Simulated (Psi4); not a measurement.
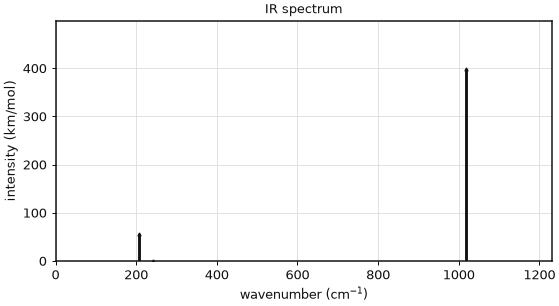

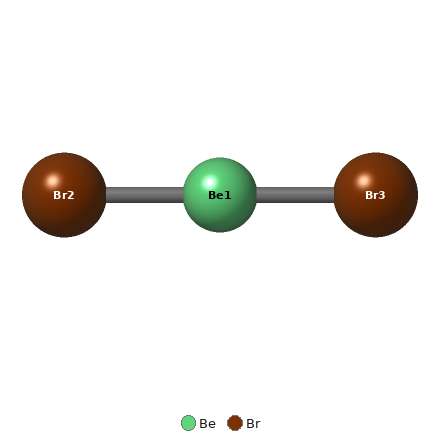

Infrared spectrum of BeBr₂, SMILES [Br][Be][Br], singlet. Unscaled harmonic wavenumbers and double-harmonic intensities, CAM-B3LYP/pcseg-1 with Psi4 1.11, at a geometry relaxed at this level, isolated molecule. Modes within 2 cm⁻¹ of each other count as one line, with their intensities summed.

List the modes.

```csv
cm⁻¹,km/mol
208.2 (×2),56.6
242.0,0.0
1018.8,399.1
```

Known limits of this run: double-zeta basis.

Timing: the Psi4 run behind this (3 atoms in its input) needed 38 s of wall time on one thread of Intel Xeon 6975P-C (Granite Rapids). Launch command: `psi4 -n 1 bebr2.inp bebr2.out`. The host was shared with other jobs.
